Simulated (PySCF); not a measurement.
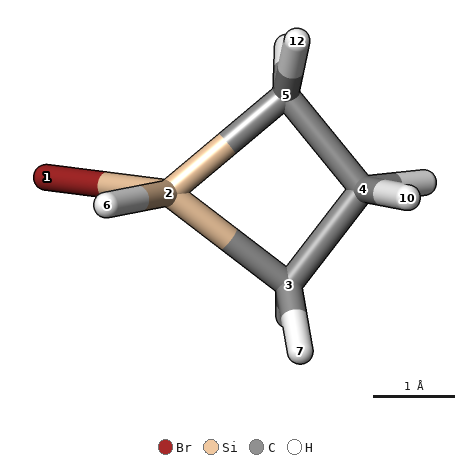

**Figure 1.** The structure as given in the input (stick view, seen on its broad side; atoms are numbered from 1 in the order of the input). Bond lengths as drawn: Br–Si 2.24 Å, C–C 1.52 Å, C–H 1.07 to 1.13 Å, C–Si 1.91 to 1.92 Å and H–Si 1.46 Å.

# Geometry relaxation, with input and output: C$_{3}$H$_{7}$BrSi

C$_{3}$H$_{7}$BrSi, SMILES Br[SiH]1CCC1, computed with PBE0-D3(BJ)/def2-SVP geometry optimisation, gas phase (PySCF 2.14.0).

Output
```
step   0  E = -2981.16961371  max force = 0.027531
step   1  E = -2981.17438570  max force = 0.005951
step   2  E = -2981.17471890  max force = 0.002096
step   3  E = -2981.17478364  max force = 0.001144
step   4  E = -2981.17481699  max force = 0.002398
step   5  E = -2981.17484064  max force = 0.006126
step   6  E = -2981.17501024  max force = 0.005065
step   7  E = -2981.17539943  max force = 0.000652
step   8  E = -2981.17560091  max force = 0.001114
step   9  E = -2981.17565125  max force = 0.001017
step  10  E = -2981.17571884  max force = 0.000803
step  11  E = -2981.17573113  max force = 0.000627
step  12  E = -2981.17573711  max force = 0.000364
optimisation converged
```

Trajectory as extended XYZ (Å, eV, eV/Å), 13 frames, from step=0 to step=12
```
12
Properties=species:S:1:pos:R:3:forces:R:3 step=0 energy=-81121.75715
Br    3.0114    0.9038   -0.2838   -0.0233   0.0130   0.0264
Si    1.0638    0.3451    0.6749   -0.5073  -0.1041  -1.4157
C    -0.5194    1.0838   -0.1208    1.0925   0.3697   0.0269
C    -1.0087   -0.3321   -0.3825   -1.3174  -0.1623   1.1140
C     0.2071   -1.1867   -0.0717    0.2996  -0.0261   1.0823
H     1.2994    0.4589    2.1064   -0.0099  -0.0056   0.7000
H    -1.1374    1.6921    0.5150   -0.5887   0.5413   0.4432
H    -0.3083    1.6461   -1.0382    0.0886   0.1116  -0.0839
H    -1.4068   -0.4656   -1.3771   -0.2087  -0.1509  -0.7459
H    -1.8574   -0.5763    0.3151    0.5378   0.1109  -0.4390
H     0.6739   -1.5759   -0.9512    0.6801  -0.3636  -0.8803
H     0.0221   -2.0216    0.6048   -0.0432  -0.3339   0.1721
12
Properties=species:S:1:pos:R:3:forces:R:3 step=1 energy=-81121.88700
Br    2.5846    0.9004   -0.7874    0.0530  -0.0209  -0.0364
Si    0.7053    0.3141    0.2601   -0.3060  -0.0431   0.2406
C    -0.9102    1.0650   -0.3755    0.0387   0.0666   0.1236
C    -1.4417   -0.3876   -0.5483    0.0213  -0.0007  -0.2042
C    -0.1707   -1.2561   -0.3194    0.1982  -0.0614  -0.2409
H     0.9635    0.4269    1.7274    0.0609   0.0280  -0.0266
H    -1.5074    1.7064    0.2947    0.1268  -0.0479  -0.0528
H    -0.7788    1.5990   -1.3247   -0.0254   0.0195  -0.1347
H    -1.9105   -0.5572   -1.5349    0.0212  -0.0028   0.1515
H    -2.1956   -0.6131    0.2157   -0.1167  -0.0224   0.0498
H     0.2680   -1.6599   -1.2504   -0.1405   0.0766   0.0846
H    -0.2985   -2.0938    0.3802    0.0684   0.0087   0.0455
12
Properties=species:S:1:pos:R:3:forces:R:3 step=2 energy=-81121.89607
Br    2.5857    0.8792   -0.7817    0.0408  -0.0127  -0.0197
Si    0.6980    0.3109    0.2675   -0.1078  -0.0227   0.0625
C    -0.9053    1.0672   -0.3802    0.0263   0.0382  -0.0099
C    -1.4460   -0.3857   -0.5413   -0.0062  -0.0005   0.0019
C    -0.1711   -1.2548   -0.3258    0.0635  -0.0319  -0.0415
H     0.9681    0.4291    1.7317    0.0100   0.0102  -0.0162
H    -1.4880    1.7187    0.2872    0.0124   0.0100  -0.0052
H    -0.7776    1.5903   -1.3402    0.0007  -0.0295  -0.0028
H    -1.9229   -0.5584   -1.5189   -0.0198  -0.0061   0.0240
H    -2.2008   -0.6083    0.2283    0.0002   0.0099  -0.0048
H     0.2509   -1.6494   -1.2635   -0.0345   0.0394   0.0039
H    -0.2830   -2.0948    0.3744    0.0145  -0.0042   0.0077
12
Properties=species:S:1:pos:R:3:forces:R:3 step=3 energy=-81121.89783
Br    2.5933    0.8492   -0.7846    0.0039  -0.0123   0.0016
Si    0.6959    0.3055    0.2682    0.0283   0.0019  -0.0420
C    -0.8986    1.0707   -0.3845   -0.0047   0.0096   0.0000
C    -1.4508   -0.3806   -0.5307    0.0044   0.0035   0.0176
C    -0.1756   -1.2547   -0.3293   -0.0197  -0.0162   0.0588
H     0.9731    0.4293    1.7296   -0.0127  -0.0007   0.0005
H    -1.4707    1.7340    0.2794   -0.0171   0.0185  -0.0051
H    -0.7718    1.5807   -1.3517    0.0181  -0.0211   0.0073
H    -1.9401   -0.5557   -1.5006   -0.0273  -0.0043  -0.0103
H    -2.2006   -0.5957    0.2462    0.0232   0.0119   0.0137
H     0.2331   -1.6417   -1.2740    0.0124   0.0205  -0.0235
H    -0.2793   -2.0971    0.3697   -0.0088  -0.0113  -0.0186
12
Properties=species:S:1:pos:R:3:forces:R:3 step=4 energy=-81121.89874
Br    2.6054    0.8021   -0.7966   -0.0274  -0.0076   0.0159
Si    0.6986    0.2958    0.2630    0.1233   0.0175  -0.1020
C    -0.8865    1.0765   -0.3906   -0.0283  -0.0154   0.0177
C    -1.4580   -0.3703   -0.5135    0.0050   0.0037   0.0045
C    -0.1866   -1.2557   -0.3314   -0.0777   0.0031   0.1176
H     0.9830    0.4265    1.7218   -0.0259  -0.0095   0.0114
H    -1.4447    1.7572    0.2672   -0.0251   0.0211  -0.0117
H    -0.7591    1.5679   -1.3671    0.0269  -0.0124   0.0084
H    -1.9680   -0.5480   -1.4720   -0.0284  -0.0030  -0.0176
H    -2.1965   -0.5715    0.2780    0.0404   0.0149   0.0243
H     0.2059   -1.6347   -1.2853    0.0376   0.0059  -0.0326
H    -0.2857   -2.1018    0.3640   -0.0203  -0.0184  -0.0360
12
Properties=species:S:1:pos:R:3:forces:R:3 step=5 energy=-81121.89938
Br    2.6413    0.6309   -0.8511   -0.0817   0.0442   0.0494
Si    0.7150    0.2574    0.2362    0.3150   0.0230  -0.2163
C    -0.8384    1.0952   -0.4143   -0.0801  -0.0748   0.0646
C    -1.4813   -0.3279   -0.4490    0.0039  -0.0014  -0.0468
C    -0.2341   -1.2603   -0.3341   -0.1924   0.0644   0.2343
H     1.0239    0.4100    1.6867   -0.0524  -0.0309   0.0319
H    -1.3438    1.8381    0.2180   -0.0346   0.0254  -0.0270
H    -0.7115    1.5188   -1.4216    0.0427   0.0051   0.0044
H    -2.0702   -0.5104   -1.3604   -0.0289  -0.0031  -0.0248
H    -2.1688   -0.4737    0.3988    0.0709   0.0167   0.0462
H     0.1023   -1.6144   -1.3171    0.0807  -0.0354  -0.0491
H    -0.3264   -2.1197    0.3454   -0.0431  -0.0330  -0.0668
12
Properties=species:S:1:pos:R:3:forces:R:3 step=6 energy=-81121.90400
Br    2.6475    0.6056   -0.8700   -0.0700   0.0388   0.0444
Si    0.7241    0.2466    0.2240    0.2604   0.0158  -0.1823
C    -0.8251    1.0971   -0.4216   -0.0762  -0.0693   0.0673
C    -1.4867   -0.3172   -0.4309    0.0073   0.0033  -0.0512
C    -0.2489   -1.2628   -0.3323   -0.1586   0.0685   0.1874
H     1.0356    0.4012    1.6738   -0.0442  -0.0302   0.0278
H    -1.3173    1.8562    0.2020   -0.0243   0.0240  -0.0296
H    -0.6978    1.5029   -1.4360    0.0352   0.0049  -0.0025
H    -2.0999   -0.5007   -1.3265   -0.0220  -0.0037  -0.0106
H    -2.1538   -0.4453    0.4357    0.0597   0.0109   0.0404
H     0.0744   -1.6135   -1.3218    0.0634  -0.0347  -0.0351
H    -0.3442   -2.1261    0.3413   -0.0308  -0.0283  -0.0559
12
Properties=species:S:1:pos:R:3:forces:R:3 step=7 energy=-81121.91459
Br    2.6555    0.5877   -0.9162    0.0046  -0.0045   0.0001
Si    0.7491    0.2249    0.1885   -0.0112   0.0101   0.0015
C    -0.8000    1.0963   -0.4393   -0.0160  -0.0123   0.0335
C    -1.4961   -0.2964   -0.3895    0.0127   0.0145  -0.0133
C    -0.2807   -1.2674   -0.3259    0.0051   0.0173  -0.0309
H     1.0596    0.3724    1.6406   -0.0058  -0.0096   0.0010
H    -1.2656    1.8908    0.1607    0.0071   0.0164  -0.0236
H    -0.6729    1.4637   -1.4690    0.0030  -0.0123  -0.0080
H    -2.1672   -0.4847   -1.2430   -0.0096  -0.0029   0.0194
H    -2.1054   -0.3854    0.5231    0.0051  -0.0026   0.0111
H     0.0158   -1.6188   -1.3269   -0.0099  -0.0052   0.0088
H    -0.3842   -2.1392    0.3344    0.0150  -0.0089   0.0004
12
Properties=species:S:1:pos:R:3:forces:R:3 step=8 energy=-81121.92007
Br    2.6727    0.4775   -0.9744    0.0312   0.0168  -0.0009
Si    0.7683    0.1895    0.1512   -0.0312   0.0042   0.0097
C    -0.7609    1.1016   -0.4669   -0.0129  -0.0110   0.0402
C    -1.5076   -0.2566   -0.3241    0.0127   0.0096  -0.0154
C    -0.3266   -1.2693   -0.3241    0.0152   0.0204  -0.0573
H     1.0933    0.3447    1.5994   -0.0068  -0.0107  -0.0024
H    -1.1768    1.9490    0.0956    0.0077   0.0089  -0.0178
H    -0.6453    1.4008   -1.5202   -0.0042  -0.0156  -0.0094
H    -2.2565   -0.4417   -1.1115   -0.0022  -0.0014   0.0164
H    -2.0386   -0.2942    0.6398   -0.0070  -0.0086   0.0088
H    -0.0825   -1.6035   -1.3456   -0.0212  -0.0103   0.0137
H    -0.4315   -2.1539    0.3184    0.0186  -0.0022   0.0145
12
Properties=species:S:1:pos:R:3:forces:R:3 step=9 energy=-81121.92144
Br    2.6781    0.4720   -0.9853    0.0164   0.0090   0.0054
Si    0.7724    0.1853    0.1400   -0.0289   0.0048  -0.0027
C    -0.7567    1.1004   -0.4740   -0.0062   0.0053   0.0346
C    -1.5087   -0.2509   -0.3063    0.0072   0.0055  -0.0013
C    -0.3330   -1.2686   -0.3270    0.0245  -0.0028  -0.0523
H     1.0971    0.3373    1.5884   -0.0057  -0.0063  -0.0017
H    -1.1626    1.9599    0.0771    0.0049   0.0072  -0.0127
H    -0.6470    1.3812   -1.5332   -0.0047  -0.0165  -0.0066
H    -2.2786   -0.4371   -1.0728   -0.0003   0.0005   0.0103
H    -2.0154   -0.2792    0.6714   -0.0056  -0.0093   0.0012
H    -0.1052   -1.5996   -1.3533   -0.0201  -0.0025   0.0101
H    -0.4324   -2.1564    0.3123    0.0185   0.0052   0.0158
12
Properties=species:S:1:pos:R:3:forces:R:3 step=10 energy=-81121.92328
Br    2.6860    0.4916   -0.9983   -0.0124  -0.0071   0.0105
Si    0.7764    0.1876    0.1185   -0.0008   0.0077  -0.0326
C    -0.7601    1.0965   -0.4842    0.0084   0.0311   0.0162
C    -1.5073   -0.2497   -0.2737   -0.0133  -0.0064   0.0218
C    -0.3331   -1.2664   -0.3380    0.0286  -0.0413  -0.0143
H     1.0963    0.3285    1.5687   -0.0060   0.0039   0.0027
H    -1.1547    1.9740    0.0461   -0.0045  -0.0019  -0.0008
H    -0.6656    1.3440   -1.5535   -0.0030  -0.0117   0.0005
H    -2.3129   -0.4419   -1.0008    0.0017   0.0031  -0.0052
H    -1.9689   -0.2701    0.7269    0.0006  -0.0067  -0.0058
H    -0.1382   -1.5912   -1.3726   -0.0062   0.0139  -0.0030
H    -0.4101   -2.1590    0.2983    0.0070   0.0154   0.0099
12
Properties=species:S:1:pos:R:3:forces:R:3 step=11 energy=-81121.92361
Br    2.6848    0.5168   -0.9997   -0.0136  -0.0088   0.0050
Si    0.7754    0.1965    0.1123    0.0100   0.0060  -0.0261
C    -0.7696    1.0946   -0.4831    0.0103   0.0241   0.0016
C    -1.5049   -0.2573   -0.2670   -0.0166  -0.0097   0.0225
C    -0.3233   -1.2651   -0.3437    0.0168  -0.0322   0.0054
H     1.0918    0.3328    1.5638   -0.0046   0.0066   0.0020
H    -1.1681    1.9718    0.0446   -0.0066  -0.0039   0.0039
H    -0.6816    1.3369   -1.5542   -0.0031  -0.0045   0.0018
H    -2.3155   -0.4544   -0.9872    0.0013   0.0020  -0.0071
H    -1.9581   -0.2832    0.7374    0.0041  -0.0028  -0.0044
H    -0.1363   -1.5879   -1.3801    0.0015   0.0136  -0.0070
H    -0.3866   -2.1574    0.2945    0.0005   0.0097   0.0024
12
Properties=species:S:1:pos:R:3:forces:R:3 step=12 energy=-81121.92378
Br    2.6807    0.5390   -1.0075   -0.0044  -0.0034  -0.0034
Si    0.7746    0.2068    0.1047    0.0102   0.0012  -0.0058
C    -0.7805    1.0928   -0.4807    0.0061   0.0042  -0.0125
C    -1.5024   -0.2662   -0.2593   -0.0083  -0.0083   0.0084
C    -0.3121   -1.2640   -0.3483   -0.0023  -0.0051   0.0187
H     1.0900    0.3423    1.5566   -0.0008   0.0064  -0.0009
H    -1.1841    1.9679    0.0464   -0.0039  -0.0042   0.0070
H    -0.7012    1.3311   -1.5534   -0.0049   0.0039   0.0021
H    -2.3167   -0.4685   -0.9738    0.0009  -0.0011  -0.0032
H    -1.9472   -0.2984    0.7484    0.0039   0.0015   0.0009
H    -0.1320   -1.5829   -1.3869    0.0060   0.0067  -0.0058
H    -0.3614   -2.1557    0.2915   -0.0026  -0.0018  -0.0054
```

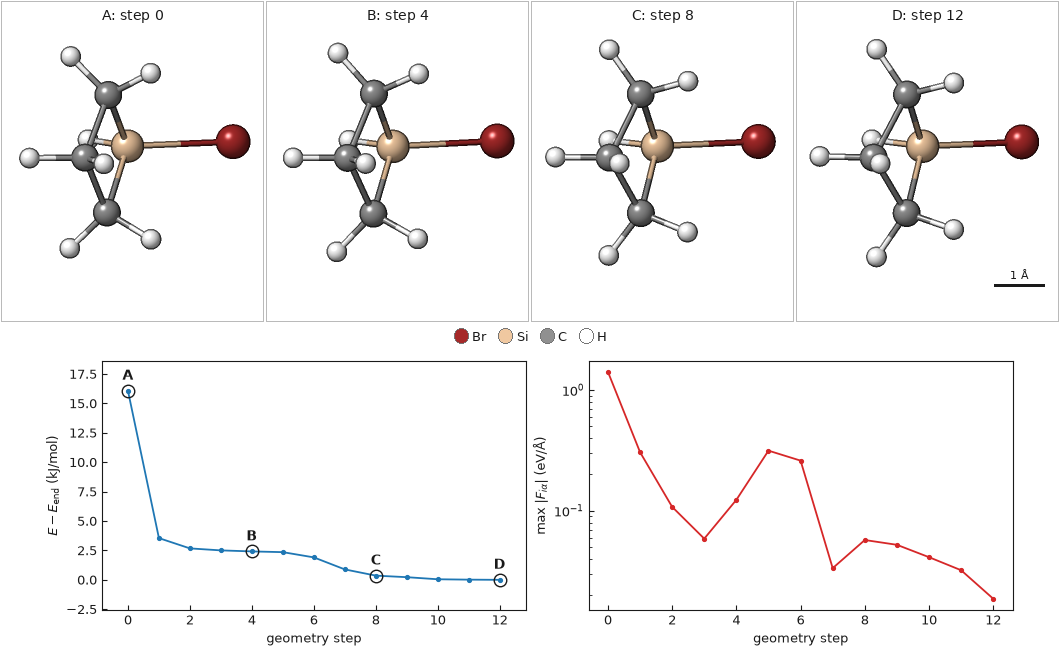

**Figure 2.** Frames of the relaxation (ball-and-stick view, seen at an oblique angle) above the curves, on which the letters mark them (steps are counted from 0).

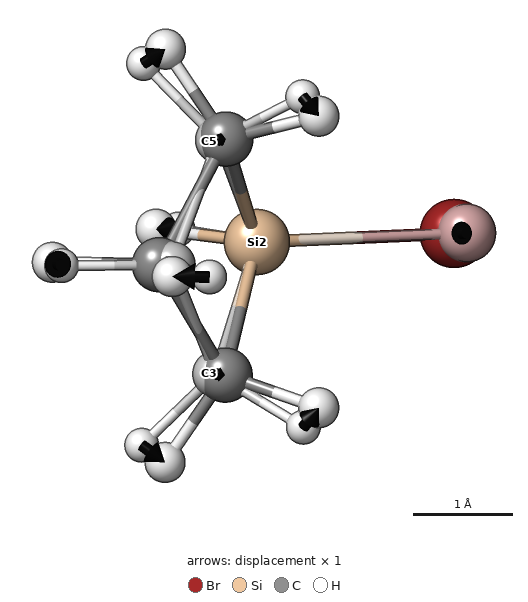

**Figure 3.** Start (faint) and end (solid) with the displacements as black arrows, at true length (ball-and-stick view, seen at an oblique angle). The two geometries are laid on each other by the best rigid fit. The largest moves after the best rigid fit, 0.38 Å, are those of H9 and H10. By element the largest moves are H 0.38 Å, Br 0.27 Å, C 0.15 Å, Si 0.06 Å. Among the contacts that change: C4–C5 1.518 → 1.556 Å, Si2–H6 1.455 → 1.492 Å, Si2–C3 1.920 → 1.883 Å, C3–C4 1.521 → 1.555 Å. Among the angles that change: C5–Si2–H6 121.4° → 115.3°, Si2–C3–H7 116.5° → 121.9°, C3–Si2–H6 120.7° → 115.7°. After 12 geometry steps the energy has fallen by 16.1 kJ/mol. The largest force component goes from 1.4 to 0.019 eV/Å. (Atoms are counted from 1 in the order of the input.)

This output came from the following input.

Input file
```
{"job": {"xc": "PBE0", "basis": "def2-SVP", "d3": "d3bj", "grid": 1, "shake": 0.01, "kind": "geom"}, "charge": 0, "multiplicity": 1}
Br     3.011420     0.903840    -0.283840
Si     1.063830     0.345120     0.674930
C     -0.519410     1.083810    -0.120790
C     -1.008660    -0.332120    -0.382540
C      0.207100    -1.186680    -0.071690
H      1.299380     0.458910     2.106440
H     -1.137400     1.692110     0.515040
H     -0.308290     1.646140    -1.038180
H     -1.406820    -0.465600    -1.377140
H     -1.857440    -0.576330     0.315150
H      0.673860    -1.575900    -0.951220
H      0.022110    -2.021580     0.604810
```

The first line tells a small driver script what to run in PySCF; the rest is the geometry in Å.

Command:
```bash
OMP_NUM_THREADS=1 python <driver script> task.json out
```

Summary

| quantity | value |
| --- | --- |
| outcome | converged |
| total energy | −2981.175737 hartree |
| dipole moment | 1.90 D |
| point group | Cs |
| hardware | 1 CPU thread, shared host |
| wall time | 2.6 min |
| peak memory | 0.53 GiB |

Hardware used: one thread of Arm Neoverse N1. The machine was shared with other jobs.
